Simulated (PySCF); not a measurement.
# C₄H₁₀Si: core binding energies at several levels of theory, part 2 of 3

PySCF 2.14.0. Atoms count from 0. Earlier steps stand in the parts before.

## (6) X-ray photoelectron lines: PBE, X2C

The job: settings as JSON, then the geometry in Å.

```
{"job": {"kind": "xps", "xc": "PBE"}, "charge": 0, "multiplicity": 1}
C     -1.822190    -0.517752     0.051618
C     -0.393345    -0.379958     0.544191
C      0.679065    -1.206898    -0.221872
Si     1.901068     0.176250     0.202292
C      0.233494     1.041165     0.443415
H     -2.171544    -1.560237     0.122559
H     -1.899502    -0.208739    -1.003980
H     -2.511028     0.111929     0.637197
H     -0.355035    -0.685652     1.605635
H      0.821657    -2.247342     0.102345
H      0.462235    -1.205863    -1.304305
H      2.648657    -0.051588     1.478170
H      2.862432     0.671043    -0.832572
H      0.036691     1.724603     1.281392
H     -0.083509     1.535128    -0.491425
```

Level: delta-SCF UKS PBE, pcX-2 on the ionised atom, pcseg-1 elsewhere, spin-free X2C.

Output:

```text
ground state, core basis on atom 0 (C), 155 functions
  cycle   1  E = -448.02495028  |g| = 5.91e-01
  cycle   2  E = -447.79457752  |g| = 1.06e+00
  cycle   3  E = -448.12151064  |g| = 1.00e-01
  cycle   4  E = -448.12418581  |g| = 4.15e-02
  cycle   5  E = -448.12456807  |g| = 8.20e-03
  cycle   6  E = -448.12458966  |g| = 1.50e-03
  cycle   7  E = -448.12459210  |g| = 3.35e-04
  E(ground) = -448.12431476 Eh
hole in C 1s of atom 0
  cycle   1  E = -436.92729041  |g| = 1.52e+00
  cycle   2  E = -435.93793831  |g| = 2.04e+00
  cycle   3  E = -437.42511467  |g| = 3.56e-01
  cycle   4  E = -437.46560619  |g| = 1.85e-01
  cycle   5  E = -437.48147812  |g| = 4.76e-02
  cycle   6  E = -437.48249699  |g| = 8.07e-03
  cycle   7  E = -437.48253579  |g| = 2.25e-03
  cycle   8  E = -437.48253815  |g| = 8.27e-04
  cycle   9  E = -437.48253892  |g| = 3.46e-04
  E(ion) = -437.48225764 Eh   <S^2> = 0.7606   hole on atom = 1.000   binding energy = 289.585 eV
ground state, core basis on atom 1 (C), 155 functions
  cycle   1  E = -448.12656676  |g| = 7.38e-02
  cycle   2  E = -448.12638284  |g| = 3.37e-02
  cycle   3  E = -448.12624334  |g| = 4.06e-02
  cycle   4  E = -448.12666068  |g| = 2.94e-03
  cycle   5  E = -448.12666154  |g| = 6.25e-04
  cycle   6  E = -448.12666232  |g| = 8.89e-05
  E(ground) = -448.12644098 Eh
hole in C 1s of atom 1
  cycle   1  E = -436.90416443  |g| = 1.54e+00
  cycle   2  E = -435.51913030  |g| = 2.30e+00
  cycle   3  E = -437.41368152  |g| = 3.72e-01
  cycle   4  E = -437.46960515  |g| = 1.00e-01
  cycle   5  E = -437.47413855  |g| = 1.48e-02
  cycle   6  E = -437.47423223  |g| = 6.47e-03
  cycle   7  E = -437.47425298  |g| = 1.21e-03
  cycle   8  E = -437.47425482  |g| = 3.75e-04
  E(ion) = -437.47401180 Eh   <S^2> = 0.7620   hole on atom = 1.000   binding energy = 289.867 eV
ground state, core basis on atom 2 (C), 155 functions
  cycle   1  E = -448.12621663  |g| = 7.33e-02
  cycle   2  E = -448.12607821  |g| = 3.01e-02
  cycle   3  E = -448.12595671  |g| = 3.70e-02
  cycle   4  E = -448.12629656  |g| = 1.80e-03
  cycle   5  E = -448.12629529  |g| = 5.29e-04
  cycle   6  E = -448.12629719  |g| = 9.86e-05
  E(ground) = -448.12599701 Eh
hole in C 1s of atom 2
  cycle   1  E = -436.93149653  |g| = 1.53e+00
  cycle   2  E = -435.79122520  |g| = 2.13e+00
  cycle   3  E = -437.45037884  |g| = 3.51e-01
  cycle   4  E = -437.49672919  |g| = 1.35e-01
  cycle   5  E = -437.50456809  |g| = 5.37e-02
  cycle   6  E = -437.50597198  |g| = 7.45e-03
  cycle   7  E = -437.50599457  |g| = 3.69e-03
  cycle   8  E = -437.50600102  |g| = 8.15e-04
  cycle   9  E = -437.50600177  |g| = 2.68e-04
  E(ion) = -437.50563040 Eh   <S^2> = 0.7616   hole on atom = 1.000   binding energy = 288.995 eV
ground state, core basis on atom 3 (Si), 166 functions
  cycle   1  E = -448.19344944  |g| = 2.67e-01
  cycle   2  E = -448.19345028  |g| = 4.42e-02
  cycle   3  E = -448.19332288  |g| = 4.16e-02
  cycle   4  E = -448.19364462  |g| = 1.18e-02
  cycle   5  E = -448.19368104  |g| = 1.78e-03
  cycle   6  E = -448.19368226  |g| = 2.18e-04
  E(ground) = -448.19352927 Eh
hole in Si 1s of atom 3
  cycle   1  E = -379.38261735  |g| = 4.42e+00
  cycle   2  E = -379.10788761  |g| = 2.42e+00
  cycle   3  E = -379.86565597  |g| = 9.72e-01
  cycle   4  E = -380.37859842  |g| = 4.01e-01
  cycle   5  E = -380.45780488  |g| = 1.70e-01
  cycle   6  E = -380.47309981  |g| = 4.05e-02
  cycle   7  E = -380.47379532  |g| = 1.65e-02
  cycle   8  E = -380.47392704  |g| = 2.88e-03
  cycle   9  E = -380.47393149  |g| = 6.85e-04
  cycle  10  E = -380.47393189  |g| = 3.69e-04
  E(ion) = -380.47373653 Eh   <S^2> = 0.7515   hole on atom = 1.000   binding energy = 1842.749 eV
hole in Si 2p of atom 3
  cycle   1  E = -443.96969243  |g| = 1.24e+00
  cycle   2  E = -443.61911061  |g| = 1.32e+00
  cycle   3  E = -444.23321587  |g| = 3.25e-01
  cycle   4  E = -444.29197315  |g| = 1.46e-01
  cycle   5  E = -444.30155107  |g| = 6.60e-02
  cycle   6  E = -444.30391322  |g| = 1.23e-02
  cycle   7  E = -444.30398962  |g| = 2.35e-03
  cycle   8  E = -444.30399200  |g| = 7.26e-04
  cycle   9  E = -444.30399167  |g| = 2.52e-04
  E(ion) = -444.30377251 Eh   <S^2> = 0.7517   hole on atom = 1.002   binding energy = 105.846 eV
  2p3/2 = 105.647 eV   2p1/2 = 106.270 eV
```

It took 20 s on 1 thread of Arm Neoverse V1, shared host; peak memory 0.71 GiB.

Binding energies by hole, beside the orbital energy of the ground state; the difference holds orbital relaxation and, for a density functional, its self-interaction error:

```csv
hole,stands for,environment,ΔSCF (eV; 2p as the shell's mean),−ε (eV),⟨S²⟩
C1s on C0,C0,methyl carbon,289.59,268.8,0.761
C1s on C1,C1,sp3 CH in a ring,289.87,269.5,0.762
C1s on C2,"C2, C4",sp3 CH2 bonded to Si,288.99,268.7,0.762
Si1s on Si3,Si3,"silicon bonded to 2 C, 2 H, in a 4-membered ring",1842.75,1783.1,0.752
Si2p on Si3,Si3,"silicon bonded to 2 C, 2 H, in a 4-membered ring",105.85,93.7,0.752
```

Each hole run stands for the others of its class of like atoms.

With the spin-orbit splitting: Si3 2p3/2 105.65, 2p1/2 106.27 eV. The table gives each 2p level as the mean over the whole 2p shell (two parts 2p3/2, one part 2p1/2), which differs a little from the single hole in the log.

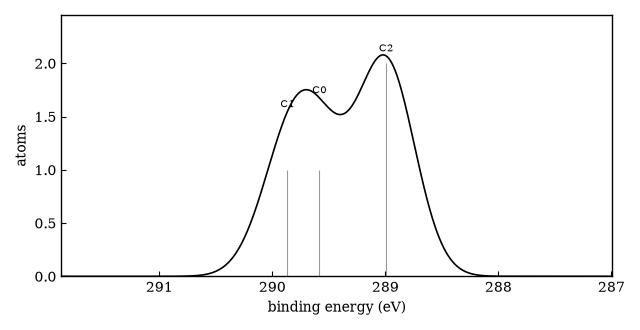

The C1s photoelectron lines, weighted by the number of atoms. Lines are broadened to a width of 0.60 eV (Gaussian).

## (7) Core-electron binding energies: HF, X2C

The job, as its differences from that of step 6:

```diff
@@ -1,2 +1,2 @@
-{"job": {"kind": "xps", "xc": "PBE"}, "charge": 0, "multiplicity": 1}
+{"job": {"kind": "xps", "xc": "HF"}, "charge": 0, "multiplicity": 1}
 C     -1.822190    -0.517752     0.051618
```

Level: delta-SCF UKS HF, pcX-2 on the ionised atom, pcseg-1 elsewhere, spin-free X2C.

Output:

```text
ground state, core basis on atom 0 (C), 155 functions
  cycle   1  E = -446.70958625  |g| = 3.60e-01
  cycle   2  E = -446.76061743  |g| = 1.10e-01
  cycle   3  E = -446.76472904  |g| = 4.87e-02
  cycle   4  E = -446.76543731  |g| = 5.27e-03
  cycle   5  E = -446.76544934  |g| = 1.13e-03
  cycle   6  E = -446.76545014  |g| = 3.50e-04
  E(ground) = -446.76545014 Eh
hole in C 1s of atom 0
  cycle   1  E = -435.54630686  |g| = 1.49e+00
  cycle   2  E = -435.90599044  |g| = 7.56e-01
  cycle   3  E = -436.09406823  |g| = 1.04e-01
  cycle   4  E = -436.09865129  |g| = 2.22e-02
  cycle   5  E = -436.09920636  |g| = 1.47e-02
  cycle   6  E = -436.09961404  |g| = 7.57e-03
  cycle   7  E = -436.09976183  |g| = 2.18e-03
  cycle   8  E = -436.09977202  |g| = 6.93e-04
  cycle   9  E = -436.09977263  |g| = 2.59e-04
  E(ion) = -436.09977263 Eh   <S^2> = 0.7865   hole on atom = 1.000   binding energy = 290.228 eV
ground state, core basis on atom 1 (C), 155 functions
  cycle   1  E = -446.77120358  |g| = 3.12e-02
  cycle   2  E = -446.77134362  |g| = 6.88e-03
  cycle   3  E = -446.77135468  |g| = 3.19e-03
  cycle   4  E = -446.77135752  |g| = 4.54e-04
  E(ground) = -446.77135752 Eh
hole in C 1s of atom 1
  cycle   1  E = -435.53042823  |g| = 1.51e+00
  cycle   2  E = -435.83303745  |g| = 8.81e-01
  cycle   3  E = -436.09472654  |g| = 1.25e-01
  cycle   4  E = -436.10175246  |g| = 2.41e-02
  cycle   5  E = -436.10250802  |g| = 1.46e-02
  cycle   6  E = -436.10301602  |g| = 7.48e-03
  cycle   7  E = -436.10317610  |g| = 2.40e-03
  cycle   8  E = -436.10318903  |g| = 7.19e-04
  cycle   9  E = -436.10318991  |g| = 3.54e-04
  E(ion) = -436.10318991 Eh   <S^2> = 0.7956   hole on atom = 1.000   binding energy = 290.296 eV
ground state, core basis on atom 2 (C), 155 functions
  cycle   1  E = -446.76899065  |g| = 2.78e-02
  cycle   2  E = -446.76908218  |g| = 6.23e-03
  cycle   3  E = -446.76909100  |g| = 2.78e-03
  cycle   4  E = -446.76909308  |g| = 3.66e-04
  E(ground) = -446.76909308 Eh
hole in C 1s of atom 2
  cycle   1  E = -435.55857898  |g| = 1.50e+00
  cycle   2  E = -435.89518848  |g| = 8.27e-01
  cycle   3  E = -436.12528198  |g| = 1.10e-01
  cycle   4  E = -436.13057996  |g| = 2.22e-02
  cycle   5  E = -436.13119475  |g| = 1.42e-02
  cycle   6  E = -436.13158772  |g| = 7.59e-03
  cycle   7  E = -436.13173923  |g| = 2.40e-03
  cycle   8  E = -436.13175168  |g| = 7.86e-04
  cycle   9  E = -436.13175260  |g| = 3.08e-04
  E(ion) = -436.13175260 Eh   <S^2> = 0.7893   hole on atom = 1.000   binding energy = 289.457 eV
ground state, core basis on atom 3 (Si), 166 functions
  cycle   1  E = -446.83571381  |g| = 7.31e-02
  cycle   2  E = -446.83592592  |g| = 8.19e-03
  cycle   3  E = -446.83593946  |g| = 3.17e-03
  cycle   4  E = -446.83594234  |g| = 7.94e-04
  cycle   5  E = -446.83594265  |g| = 2.08e-04
  E(ground) = -446.83594265 Eh
hole in Si 1s of atom 3
  cycle   1  E = -377.90648110  |g| = 4.32e+00
  cycle   2  E = -378.85034738  |g| = 1.02e+00
  cycle   3  E = -378.96019807  |g| = 9.63e-02
  cycle   4  E = -378.96342189  |g| = 2.27e-02
  cycle   5  E = -378.96371671  |g| = 6.10e-03
  cycle   6  E = -378.96376799  |g| = 3.17e-03
  cycle   7  E = -378.96378603  |g| = 1.90e-03
  cycle   8  E = -378.96379758  |g| = 9.88e-04
  cycle   9  E = -378.96380117  |g| = 4.37e-04
  E(ion) = -378.96380117 Eh   <S^2> = 0.7556   hole on atom = 1.000   binding energy = 1846.895 eV
hole in Si 2p of atom 3
  cycle   1  E = -442.61853947  |g| = 1.21e+00
  cycle   2  E = -442.90602566  |g| = 4.16e-01
  cycle   3  E = -442.94293244  |g| = 3.61e-02
  cycle   4  E = -442.94380602  |g| = 1.48e-02
  cycle   5  E = -442.94404978  |g| = 7.54e-03
  cycle   6  E = -442.94417736  |g| = 4.58e-03
  cycle   7  E = -442.94424018  |g| = 2.50e-03
  cycle   8  E = -442.94426482  |g| = 8.81e-04
  cycle   9  E = -442.94426690  |g| = 3.42e-04
  E(ion) = -442.94426690 Eh   <S^2> = 0.7682   hole on atom = 1.002   binding energy = 105.898 eV
  2p3/2 = 105.708 eV   2p1/2 = 106.303 eV
```

It took 19 s on 1 thread of Arm Neoverse V1, shared host; peak memory 0.59 GiB.

Binding energies by hole, beside the orbital energy of the ground state; the difference holds orbital relaxation and, for a density functional, its self-interaction error:

```csv
hole,stands for,environment,ΔSCF (eV; 2p as the shell's mean),−ε (eV),⟨S²⟩
C1s on C0,C0,methyl carbon,290.23,305.3,0.786
C1s on C1,C1,sp3 CH in a ring,290.30,305.9,0.796
C1s on C2,"C2, C4",sp3 CH2 bonded to Si,289.46,305.1,0.789
Si1s on Si3,Si3,"silicon bonded to 2 C, 2 H, in a 4-membered ring",1846.90,1875.7,0.756
Si2p on Si3,Si3,"silicon bonded to 2 C, 2 H, in a 4-membered ring",105.91,114.8,0.768
```

Each hole run stands for the others of its class of like atoms.

With the spin-orbit splitting: Si3 2p3/2 105.71, 2p1/2 106.30 eV. The table gives each 2p level as the mean over the whole 2p shell (two parts 2p3/2, one part 2p1/2), which differs a little from the single hole in the log.

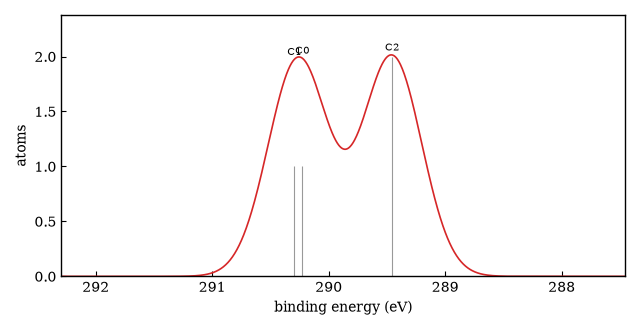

The C1s photoelectron lines, weighted by the number of atoms. Lines are broadened to a width of 0.60 eV (Gaussian).

## (8) X-ray photoelectron lines: SCAN, X2C

The job, as its differences from that of step 7:

```diff
@@ -1,2 +1,2 @@
-{"job": {"kind": "xps", "xc": "HF"}, "charge": 0, "multiplicity": 1}
+{"job": {"kind": "xps", "basis": "pcX-1"}, "charge": 0, "multiplicity": 1}
 C     -1.822190    -0.517752     0.051618
```

Method: delta-SCF UKS SCAN, pcX-1 on the ionised atom, pcseg-1 elsewhere, spin-free X2C.

Output:

```text
ground state, core basis on atom 0 (C), 134 functions
  cycle   1  E = -448.30484407  |g| = 5.56e-01
  cycle   2  E = -448.18069416  |g| = 8.45e-01
  cycle   3  E = -448.39007013  |g| = 7.80e-02
  cycle   4  E = -448.39163845  |g| = 3.25e-02
  cycle   5  E = -448.39188297  |g| = 7.52e-03
  cycle   6  E = -448.39189869  |g| = 1.37e-03
  cycle   7  E = -448.39190072  |g| = 5.19e-04
  cycle   8  E = -448.39190079  |g| = 1.24e-04
  E(ground) = -448.43145989 Eh
hole in C 1s of atom 0
  cycle   1  E = -437.16231984  |g| = 1.50e+00
  cycle   2  E = -436.55292262  |g| = 1.76e+00
  cycle   3  E = -437.67527969  |g| = 3.31e-01
  cycle   4  E = -437.71426994  |g| = 1.15e-01
  cycle   5  E = -437.72035620  |g| = 4.09e-02
  cycle   6  E = -437.72114953  |g| = 6.10e-03
  cycle   7  E = -437.72117410  |g| = 2.66e-03
  cycle   8  E = -437.72118104  |g| = 8.91e-04
  cycle   9  E = -437.72118215  |g| = 6.39e-04
  cycle  10  E = -437.72118311  |g| = 2.35e-04
  E(ion) = -437.75974157 Eh   <S^2> = 0.7676   hole on atom = 1.000   binding energy = 290.392 eV
ground state, core basis on atom 1 (C), 134 functions
  cycle   1  E = -448.39272836  |g| = 4.58e-02
  cycle   2  E = -448.39242069  |g| = 5.59e-02
  cycle   3  E = -448.39319135  |g| = 3.62e-03
  cycle   4  E = -448.39319195  |g| = 2.87e-03
  cycle   5  E = -448.39319641  |g| = 5.58e-04
  cycle   6  E = -448.39319640  |g| = 9.44e-05
  E(ground) = -448.43258163 Eh
hole in C 1s of atom 1
  cycle   1  E = -437.13831776  |g| = 1.52e+00
  cycle   2  E = -436.19945300  |g| = 2.00e+00
  cycle   3  E = -437.65699125  |g| = 3.69e-01
  cycle   4  E = -437.71224919  |g| = 7.27e-02
  cycle   5  E = -437.71447046  |g| = 1.54e-02
  cycle   6  E = -437.71459461  |g| = 7.36e-03
  cycle   7  E = -437.71462847  |g| = 2.44e-03
  cycle   8  E = -437.71463449  |g| = 1.23e-03
  cycle   9  E = -437.71463739  |g| = 7.55e-04
  cycle  10  E = -437.71463853  |g| = 1.46e-04
  E(ion) = -437.75318821 Eh   <S^2> = 0.7716   hole on atom = 1.000   binding energy = 290.601 eV
ground state, core basis on atom 2 (C), 134 functions
  cycle   1  E = -448.39129479  |g| = 4.27e-02
  cycle   2  E = -448.39087094  |g| = 5.77e-02
  cycle   3  E = -448.39168982  |g| = 3.87e-03
  cycle   4  E = -448.39169256  |g| = 2.73e-03
  cycle   5  E = -448.39169454  |g| = 4.31e-04
  E(ground) = -448.43158942 Eh
hole in C 1s of atom 2
  cycle   1  E = -437.16574736  |g| = 1.51e+00
  cycle   2  E = -436.41208834  |g| = 1.86e+00
  cycle   3  E = -437.69424595  |g| = 3.44e-01
  cycle   4  E = -437.74045044  |g| = 8.92e-02
  cycle   5  E = -437.74366160  |g| = 4.17e-02
  cycle   6  E = -437.74456618  |g| = 6.34e-03
  cycle   7  E = -437.74458964  |g| = 3.60e-03
  cycle   8  E = -437.74459805  |g| = 1.38e-03
  cycle   9  E = -437.74459933  |g| = 5.81e-04
  cycle  10  E = -437.74460017  |g| = 2.16e-04
  E(ion) = -437.78315707 Eh   <S^2> = 0.7693   hole on atom = 1.000   binding energy = 289.759 eV
ground state, core basis on atom 3 (Si), 146 functions
  cycle   1  E = -448.48892483  |g| = 1.82e-01
  cycle   2  E = -448.48860278  |g| = 5.47e-02
  cycle   3  E = -448.48827855  |g| = 6.12e-02
  cycle   4  E = -448.48932483  |g| = 6.47e-03
  cycle   5  E = -448.48933021  |g| = 1.57e-03
  cycle   6  E = -448.48933075  |g| = 1.65e-04
  E(ground) = -448.48773115 Eh
hole in Si 1s of atom 3
  cycle   1  E = -379.57416983  |g| = 4.35e+00
  cycle   2  E = -379.71390741  |g| = 2.10e+00
  cycle   3  E = -380.29979171  |g| = 7.31e-01
  cycle   4  E = -380.59182898  |g| = 2.71e-01
  cycle   5  E = -380.63142334  |g| = 1.00e-01
  cycle   6  E = -380.63673329  |g| = 3.04e-02
  cycle   7  E = -380.63717224  |g| = 9.30e-03
  cycle   8  E = -380.63721365  |g| = 3.02e-03
  cycle   9  E = -380.63721816  |g| = 4.79e-04
  E(ion) = -380.64398756 Eh   <S^2> = 0.7524   hole on atom = 1.000   binding energy = 1846.122 eV
hole in Si 2p of atom 3
  cycle   1  E = -444.23034241  |g| = 1.23e+00
  cycle   2  E = -444.10235500  |g| = 1.09e+00
  cycle   3  E = -444.51547877  |g| = 2.50e-01
  cycle   4  E = -444.55138841  |g| = 9.98e-02
  cycle   5  E = -444.55615702  |g| = 4.37e-02
  cycle   6  E = -444.55721665  |g| = 7.22e-03
  cycle   7  E = -444.55723865  |g| = 3.25e-03
  cycle   8  E = -444.55724509  |g| = 4.88e-04
  E(ion) = -444.56724812 Eh   <S^2> = 0.7518   hole on atom = 1.002   binding energy = 106.682 eV
  2p3/2 = 106.467 eV   2p1/2 = 107.088 eV
```

Wall time 28 s (1 thread of Arm Neoverse V1, shared host); peak memory 0.48 GiB.

Binding energies by hole, beside the orbital energy of the ground state; the difference holds orbital relaxation and, for a density functional, its self-interaction error:

```csv
hole,stands for,environment,ΔSCF (eV; 2p as the shell's mean),−ε (eV),⟨S²⟩
C1s on C0,C0,methyl carbon,290.39,273.2,0.768
C1s on C1,C1,sp3 CH in a ring,290.60,273.9,0.772
C1s on C2,"C2, C4",sp3 CH2 bonded to Si,289.76,273.1,0.769
Si1s on Si3,Si3,"silicon bonded to 2 C, 2 H, in a 4-membered ring",1846.12,1793.1,0.752
Si2p on Si3,Si3,"silicon bonded to 2 C, 2 H, in a 4-membered ring",106.67,96.0,0.752
```

Each hole run stands for the others of its class of like atoms.

With the spin-orbit splitting: Si3 2p3/2 106.47, 2p1/2 107.09 eV. The table gives each 2p level as the mean over the whole 2p shell (two parts 2p3/2, one part 2p1/2), which differs a little from the single hole in the log.

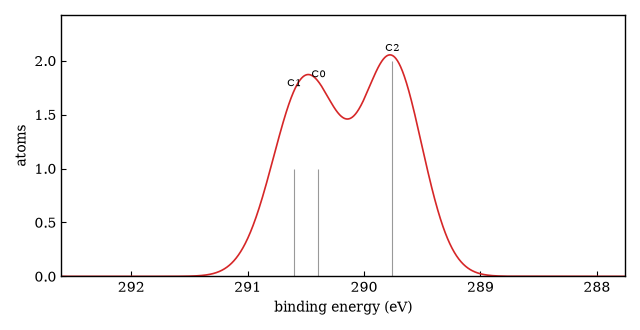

The C1s photoelectron lines, weighted by the number of atoms. Lines are broadened to a width of 0.60 eV (Gaussian).

(Continued in part 3 of 3.)
